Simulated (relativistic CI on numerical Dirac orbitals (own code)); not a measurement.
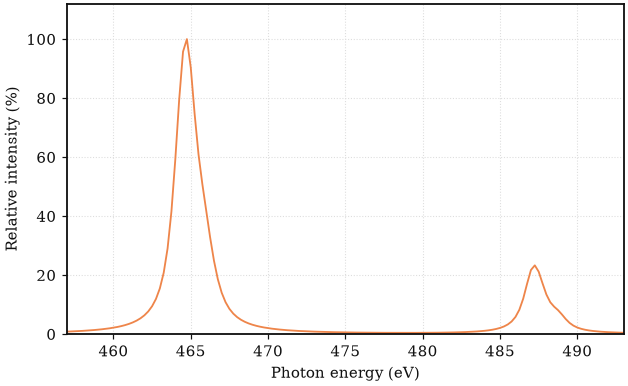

Computed core-level spectrum (absorption) of an ion of charge +2 in a field of Oh symmetry with 10Dq = 4,700 cm⁻¹. Multiplet model: relativistic Dirac–Coulomb–Breit theory, one configuration a step, Slater integrals scaled by 0.7, 10 K, Voigt broadening (Lorentzian 1.2 eV, Gaussian 0.4 eV full widths), computed with a radial Dirac CI code.

Q: Identify the element and the shell or line.

A: M₂,₃ X-ray absorption of Ru III (Ru²⁺), initial configuration [Kr] 4d⁶. The main maxima lie at 464.7 eV (100) and 487.2 eV (23), heights in % of the largest; the centroid is at 469.0 eV. The lower edge holds 0.82 of the intensity (branching ratio, edges parted at 478 eV), and the core spin-orbit splitting of the orbitals is 22.6 eV. The ground state has S = 1.99.

Caveat: free-ion energies, so absolute edge positions are off by a few eV from solids.
